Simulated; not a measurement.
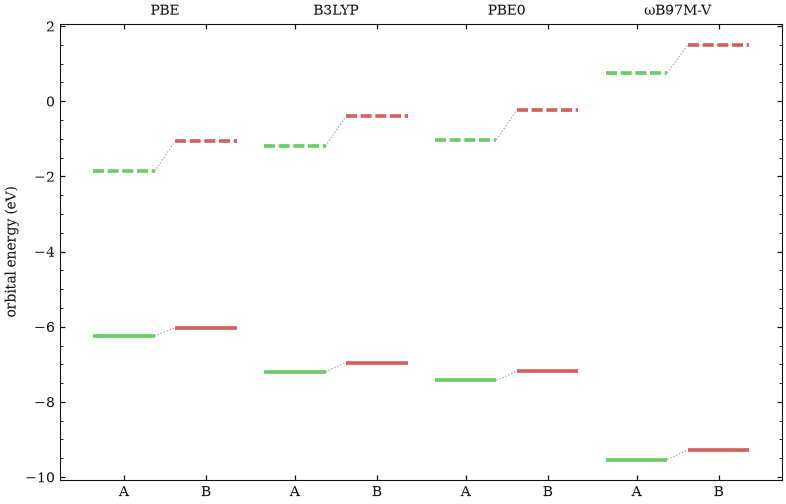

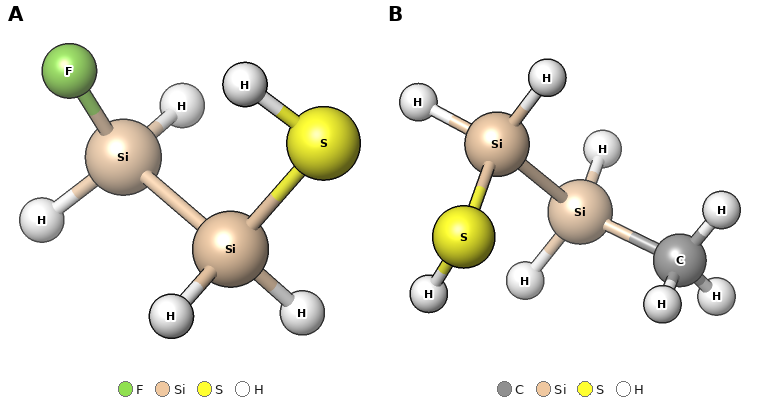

One change: A, Si₂H₅SF (SMILES F[SiH2][SiH2]S), becomes B, CH₈SSi₂ (SMILES C[SiH2][SiH2]S). F on Si is replaced by CH₃. HOMO (solid) and LUMO (dashed) computed in def2-TZVPP at PBE0-D4/def2-TZVP geometries, both minima by their frequencies, gas phase. Empty levels above zero depend strongly on the basis.

Question: What does the change do to HOMO and LUMO?

Answer: PBE: the HOMO rises by 0.23 eV, the LUMO rises by 0.80 eV, and the separation goes from 4.39 to 4.96 eV. B3LYP: the HOMO rises by 0.24 eV, the LUMO rises by 0.79 eV, and the separation goes from 6.01 to 6.56 eV. PBE0: the HOMO rises by 0.25 eV, the LUMO rises by 0.79 eV, and the separation goes from 6.41 to 6.95 eV. ωB97M-V: the HOMO rises by 0.26 eV, the LUMO rises by 0.75 eV, and the separation goes from 10.29 to 10.78 eV.

Question: Do the functionals agree on the effect?

Answer: They agree on the direction for both levels; the HOMO shift lies between 0.23 and 0.26 eV and the LUMO shift between 0.75 and 0.80 eV, while the separations themselves differ by up to 5.9 eV between functionals.

Known limits of this run: one conformer of each flexible molecule.
